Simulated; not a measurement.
**Abstraction of F: C2HF + GeH2F → C2H + GeH2F2**

Gas-phase species: C2HF (fluoroacetylene) `C#CF`, singlet; GeH2F `[F][GeH2]`, doublet; C2H `[C]#C`, doublet; GeH2F2 (difluorogermane) `[F][GeH2][F]`, singlet. A radical takes F: the energy is the difference in strength between the C–F bond broken and the Ge–F bond made.

Shapes, held fixed at every level: PBE0-D4/def2-TZVP. Programs: an electronic-structure code. The zero-point and thermal change to 298 K, harmonic and unscaled (PBE0-D4/def2-TZVP), is -2.3 kJ/mol.

| level | kind | ΔH(298 K) (kJ/mol) | core time (sum over the molecules) |
| --- | --- | --- | --- |
| HF/def2-TZVPP | Hartree–Fock | -60.6 | – |
| SPW92/def2-TZVPP | LDA | +59.4 | 5.8 s |
| r2SCAN-D4/def2-TZVPP | meta-GGA | +2.7 | 22 s |
| BHLYP-D4/def2-TZVPP | global hybrid | +1.5 | 17 s |
| r2SCAN0-D4/def2-TZVPP | global hybrid | -1.0 | 20 s |
| wB97M-V/def2-TZVPP | range-separated hybrid | +17.8 | 46 s |
| wB97X-V/def2-TZVPP | range-separated hybrid | +10.3 | 37 s |
| B2PLYP/def2-TZVPP | double hybrid | +5.2 | 23 s |

B2PLYP/def2-TZVPP gives ΔH(298 K) = +5.2 kJ/mol; the levels span -60.6 to +59.4. They disagree on the sign: 6 of 8 are positive. The median of the levels is +3.9. No measured value is set beside it here. Spin contamination: C2H (⟨S²⟩ up to 1.11). Open shells run unrestricted. Relativity is left out for Ge. Outer-core shells of Ge are correlated, in sets that cover them unevenly. Core time is wall time times threads, on shared x86 and Arm servers, and rough.

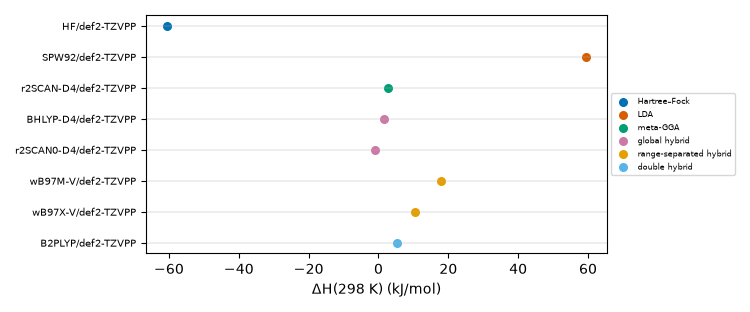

The values of the table, level by level.

Cost: 36 timed runs behind this (inputs of 3 to 5 atoms) took 0.7 to 23 s of wall time each (median 3.4 s), on 2 threads of AMD EPYC 7R13 (where recorded). For example: BHLYP-D4/def2-TZVPP single point (4 runs), 1.3 to 4.2 s each; PBE0-D4/def2-TZVP vibrational analysis (4 runs), 5.5 to 23 s each. Each time covers all that its run computed. Some hosts were shared, so the times are rough. The program was a development build.
